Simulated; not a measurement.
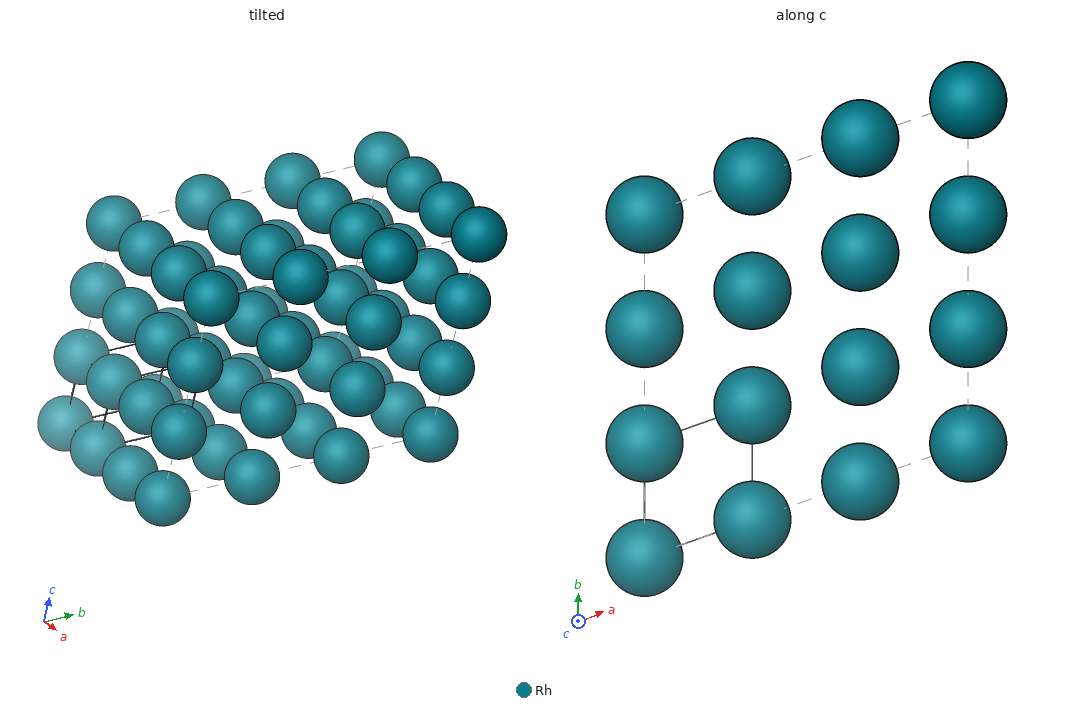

A spheres-only picture of a crystal structure, seen slightly off an axis and along the c axis. The picture spans 3×3×3 cells, one simulation cell being drawn with solid lines.

This input was run:
```yaml
crystal:
  lattice:
    - [0.0, 1.853635366, 1.853635366]
    - [1.853635366, 0.0, 1.853635366]
    - [1.853635366, 1.853635366, 0.0]
  atoms:
    - { symbol: Rh, position: [0.0, 0.0, 0.0] }
basis:
  ecutwfc: 600
  ecutrho_ratio: 5
kpoints:
  mp_grid: { grid: [18, 18, 18] }
hamiltonian:
  xc: lda
scf:
  occupations: { method: gaussian, width: 0.05 }
output:
  forces: true
  stress: true
  eigenvalues: true
```

Method used: DFT LDA, scalar-relativistic, plane waves, PAW. It ran with 600 eV cutoff, an 18×18×18 k-point mesh, Gaussian smearing of 0.05 eV, no spin polarisation.

What does the calculation say: metal or gapped?

A metal: bands cross the Fermi level.

Would the cell expand or shrink if it could?

The computed pressure is 13.0 GPa (compressed: it would expand).

The structure was taken from the standard structure of this element. The cell was then strained or its atoms displaced on purpose. It went into a calculation with the program.

At this level of theory the cell isn't at rest (compressed, at 13 GPa), so its distances can differ from those at equilibrium, the more so the softer the solid.

Time and hardware: the LDA single point behind this took 0.92 s (wall time) on 4 threads (processor not recorded). The program was a development build.
